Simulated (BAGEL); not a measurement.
**One shape, several levels: singlet Si2NH5F+**

We compute a comparison of 6 runs (HF/STO-3G, HF/3-21G, HF/6-31G*, B3LYP/6-31G*, PBE0/6-31G*, RI-MP2/6-31G*) of singlet Si2NH5F+. 

Program for the calculation: BAGEL 1.2.2.

### Step 1. The system as given

Si2NH5F+: 9 atoms, total charge +1, spin state singlet. SMILES of the parent species: `F[SiH2]N[SiH2]`. Geometry: relaxed at PBE0-D4/def2-TZVP. This is one conformer, not always the lowest. That shape belongs to the parent species and isn't relaxed for this state.

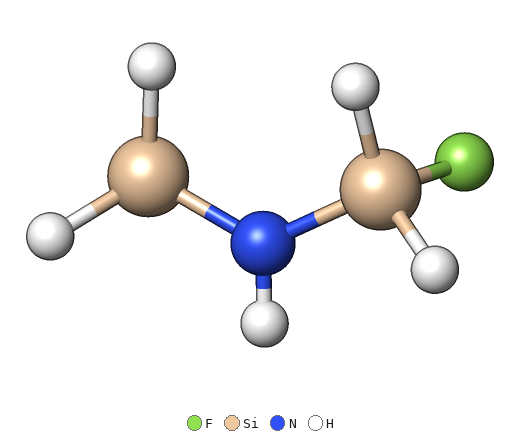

Viewed from a chosen angle; fluorine green, silicon light orange, nitrogen blue, hydrogen white.

### Step 2. The energy at HF/STO-3G (density fitting with qzvpp-jkfit) (run 1)

The input, job.json:

```json
{ "bagel": [

{
  "title": "molecule",
  "basis": "sto-3g",
  "df_basis": "qzvpp-jkfit",
  "angstrom": true,
  "geometry": [
    { "atom": "F", "xyz": [   -1.778200,    1.208900,   -1.181800 ] },
    { "atom": "Si", "xyz": [   -0.288000,    1.123600,   -0.604900 ] },
    { "atom": "N", "xyz": [    0.241500,   -0.491400,   -0.403000 ] },
    { "atom": "Si", "xyz": [    0.023600,   -1.533600,    0.967900 ] },
    { "atom": "H", "xyz": [    0.576300,    1.799100,   -1.598800 ] },
    { "atom": "H", "xyz": [   -0.302800,    1.779800,    0.718800 ] },
    { "atom": "H", "xyz": [    0.600400,   -0.942200,   -1.234500 ] },
    { "atom": "H", "xyz": [   -0.246300,   -0.650000,    2.136200 ] },
    { "atom": "H", "xyz": [    1.261800,   -2.340700,    1.182700 ] }
  ]
},
{ "title": "hf", "charge": 1 },
{ "title": "print", "file": "orbitals.molden", "orbitals": true }

]}
```

On the command line:

```bash
$ BAGEL_NUM_THREADS=1 BAGEL job.json > job.out
```

The log of the run:

```text
* using 1 threads per process

  ===============================================================
  ===============================================================

  *** Geometry ***

  { "atom" : "F", "xyz" : [     -3.360311,      2.284490,     -2.233278 ] },
  { "atom" : "Si", "xyz" : [     -0.544241,      2.123296,     -1.143095 ] },
  { "atom" : "N", "xyz" : [      0.456369,     -0.928611,     -0.761560 ] },
[... 5 lines of this table left out ...]
  { "atom" : "H", "xyz" : [      2.384456,     -4.423282,      2.234979 ] },

  Number of auxiliary basis functions:      500

  Since a DF basis is specified, we compute 2- and 3-index integrals:
    o Being stored without compression. Storage requirement is 0.004 GB

  Number of basis functions:       33
  Number of electrons      :       49

    * METHOD: MOLECULE                             0.20

  *** RHF ***

  === Nuclear Repulsion ===
   217.0452515446

      * DIIS with orbital gradients will be used.

  === RHF iteration (sto-3g) ===
      0       -725.62577502          0.01351767           0.03
      1       -725.71298689          0.00390030           0.02
      2       -725.71821042          0.00153486           0.03
[... 10 lines of this table left out ...]
     13       -725.71936102          0.00000000           0.02
    * SCF iteration converged.

    * Permanent dipole moment:
           (   -0.805786,     2.433961,    -1.244718) a.u.

    * METHOD: HF                                   0.45

    * METHOD: PRINT                                0.00

  ===============================================================
```

Wall time 0.79 s (1 thread of Arm Neoverse V1, shared host); peak memory 0.081 GiB.

### Step 3. The energy at HF/3-21G (density fitting with qzvpp-jkfit) (run 2)

The input, input.json:

```json
{ "bagel": [

{
  "title": "molecule",
  "basis": "3-21g",
  "df_basis": "qzvpp-jkfit",
  "angstrom": true,
  "geometry": [
    { "atom": "F", "xyz": [      -1.778200,       1.208900,      -1.181800 ] },
    { "atom": "Si", "xyz": [      -0.288000,       1.123600,      -0.604900 ] },
    { "atom": "N", "xyz": [       0.241500,      -0.491400,      -0.403000 ] },
    { "atom": "Si", "xyz": [       0.023600,      -1.533600,       0.967900 ] },
    { "atom": "H", "xyz": [       0.576300,       1.799100,      -1.598800 ] },
    { "atom": "H", "xyz": [      -0.302800,       1.779800,       0.718800 ] },
    { "atom": "H", "xyz": [       0.600400,      -0.942200,      -1.234500 ] },
    { "atom": "H", "xyz": [      -0.246300,      -0.650000,       2.136200 ] },
    { "atom": "H", "xyz": [       1.261800,      -2.340700,       1.182700 ] }
  ]
},

{
  "title": "hf",
  "charge": 1
},

{
  "title": "print",
  "file": "orbitals.molden",
  "orbitals": true
}

]}
```

On the command line:

```bash
$ BAGEL_NUM_THREADS=1 BAGEL input.json > input.out
```

The log of the run:

```text
* using 1 threads per process

  ===============================================================
  ===============================================================

  *** Geometry ***

  { "atom" : "F", "xyz" : [     -3.360311,      2.284490,     -2.233278 ] },
  { "atom" : "Si", "xyz" : [     -0.544241,      2.123296,     -1.143095 ] },
  { "atom" : "N", "xyz" : [      0.456369,     -0.928611,     -0.761560 ] },
[... 5 lines of this table left out ...]
  { "atom" : "H", "xyz" : [      2.384456,     -4.423282,      2.234979 ] },

  Number of auxiliary basis functions:      500

  Since a DF basis is specified, we compute 2- and 3-index integrals:
    o Being stored without compression. Storage requirement is 0.012 GB

  Number of basis functions:       54
  Number of electrons      :       49

    * METHOD: MOLECULE                             0.21

  *** RHF ***

  === Nuclear Repulsion ===
   217.0452515446

      * DIIS with orbital gradients will be used.

  === RHF iteration (3-21g) ===
      0       -730.36799729          0.02462377           0.04
      1       -730.49128564          0.01540255           0.04
      2       -730.53779995          0.00153421           0.04
[... 11 lines of this table left out ...]
     14       -730.53883531          0.00000001           0.04
    * SCF iteration converged.

    * Permanent dipole moment:
           (   -1.107377,     2.819114,    -1.444327) a.u.

    * METHOD: HF                                   0.78

    * METHOD: PRINT                                0.01

  ===============================================================
```

Run time: 1.1 s. Hardware: 1 thread of Arm Neoverse V1, shared host; peak memory 0.089 GiB.

Runs 3 to 5 aren't shown in full; the table further down has their settings and results.

### Step 4. A single-point energy at RI-MP2/6-31G(d) (density fitting with qzvpp-jkfit, spherical functions) (run 6)

The input, input.json:

```json
{ "bagel" : [

{
  "title" : "molecule",
  "basis" : "6-31gs.json",
  "df_basis" : "qzvpp-jkfit",
  "angstrom" : true,
  "geometry" : [
    { "atom" : "F", "xyz" : [      -1.778200,       1.208900,      -1.181800 ] },
    { "atom" : "Si", "xyz" : [      -0.288000,       1.123600,      -0.604900 ] },
    { "atom" : "N", "xyz" : [       0.241500,      -0.491400,      -0.403000 ] },
    { "atom" : "Si", "xyz" : [       0.023600,      -1.533600,       0.967900 ] },
    { "atom" : "H", "xyz" : [       0.576300,       1.799100,      -1.598800 ] },
    { "atom" : "H", "xyz" : [      -0.302800,       1.779800,       0.718800 ] },
    { "atom" : "H", "xyz" : [       0.600400,      -0.942200,      -1.234500 ] },
    { "atom" : "H", "xyz" : [      -0.246300,      -0.650000,       2.136200 ] },
    { "atom" : "H", "xyz" : [       1.261800,      -2.340700,       1.182700 ] }
  ]
},

{
  "title" : "hf",
  "charge" : 1
},

{
  "title" : "mp2",
  "charge" : 1,
  "ncore" : 12
}

]}
```

The basis set 6-31G* is read from a file made from the Basis Set Exchange's data (not shown).

On the command line:

```bash
$ BAGEL_NUM_THREADS=1 BAGEL input.json > input.out
```

The log of the run:

```text
* using 1 threads per process

  ===============================================================
  ===============================================================

  *** Geometry ***

  { "atom" : "F", "xyz" : [     -3.360311,      2.284490,     -2.233278 ] },
  { "atom" : "Si", "xyz" : [     -0.544241,      2.123296,     -1.143095 ] },
  { "atom" : "N", "xyz" : [      0.456369,     -0.928611,     -0.761560 ] },
[... 5 lines of this table left out ...]
  { "atom" : "H", "xyz" : [      2.384456,     -4.423282,      2.234979 ] },

[... 23 lines left out ...]
    * SCF iteration converged.
[... 1 line left out ...]
    * Permanent dipole moment:
[... 2 lines left out ...]
    * METHOD: HF                                   1.13

  *** RHF ***

  === Nuclear Repulsion ===
   217.0452515446

      * DIIS with orbital gradients will be used.

  === RHF iteration (6-31gs.json) ===
      0       -734.41298848          0.00000000           0.06
    * SCF iteration converged.

    * Permanent dipole moment:
           (   -1.024377,     2.821797,    -1.448873) a.u.

  === DF-MP2 calculation ===

    * freezing 12 orbitals
    * 3-index integral transformation done
    * assembly done

      MP2 correlation energy:   -0.4854207609      0.03

      MP2 total energy:       -734.8984092454

    * METHOD: MP2                                  0.17

  ===============================================================
```

It took 1.7 s on 1 thread of Arm Neoverse V1, shared host; peak memory 0.11 GiB.

### Step 5. Overview of the runs

| run | level | frozen core orbitals | energy (Eh) | HOMO energy (eV) | LUMO energy (eV) | HOMO–LUMO gap (eV) | wall time |
| --- | --- | --- | --- | --- | --- | --- | --- |
| 1 | HF/STO-3G (density fitting with qzvpp-jkfit) | – | -725.719361 | -14.92 | -3.88 | 11.04 | 0.79 s |
| 2 | HF/3-21G (density fitting with qzvpp-jkfit) | – | -730.538835 | -17.32 | -6.91 | 10.41 | 1.1 s |
| 3 | HF/6-31G* (density fitting with qzvpp-jkfit, spherical functions) | – | -734.412988 | -17.33 | -6.82 | 10.50 | 1.6 s |
| 4 | B3LYP/6-31G* (density fitting with qzvpp-jkfit, spherical functions) | – | -736.345386 | -13.67 | -10.19 | 3.48 | 9.6 s |
| 5 | PBE0/6-31G* (density fitting with qzvpp-jkfit, spherical functions) | – | -735.895447 | -13.89 | -10.00 | 3.89 | 9.6 s |
| 6 | RI-MP2/6-31G* (density fitting with qzvpp-jkfit, spherical functions) | 12 | -734.898409 | – | – | – | 1.7 s |

### Step 6. Summary of results

| quantity | value |
| --- | --- |
| run 6: total energy | -734.89841 Eh |
| run 6: correlation energy (12 core orbitals frozen) | -485.4 mEh |

Over runs 1, 2, 3, 4, 5 the HOMO–LUMO gap runs from 3.48 eV (B3LYP/6-31G*) to 11.04 eV (HF/STO-3G). The two ends differ in method and basis. Totals of different functionals can't be ranked against each other. In run 1 the basis is minimal, so the values are rough. All runs together took 24 s, the longest 9.6 s.
